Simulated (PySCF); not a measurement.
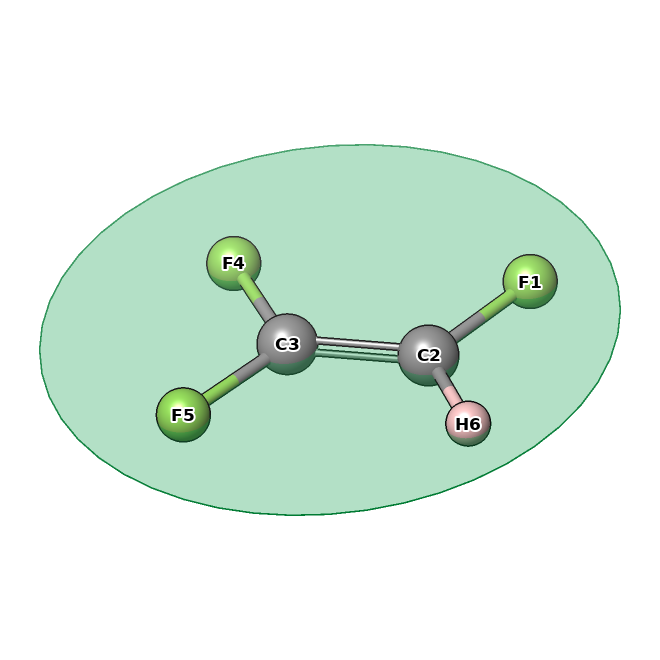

A disc through the centre of mass is drawn in. Distant atoms are faded towards the background colour. Computed geometry: PBE0-D3(BJ)/def2-TZVP optimisation. No frequency run is at hand to confirm it as a minimum.

Q: Is the plane of the disc a mirror plane of the structure?

A: Yes. The reflection leaves F1, C2, C3, F4, F5, H6 in place. The point group is Cs.

The PBE0-D3(BJ)/def2-TZVP geometry optimisation behind this (6 atoms in its input) took 50 s of wall time on one thread of Intel Xeon 6975P-C, with a peak memory of 0.63 GiB. The host was shared, so the time is rough.
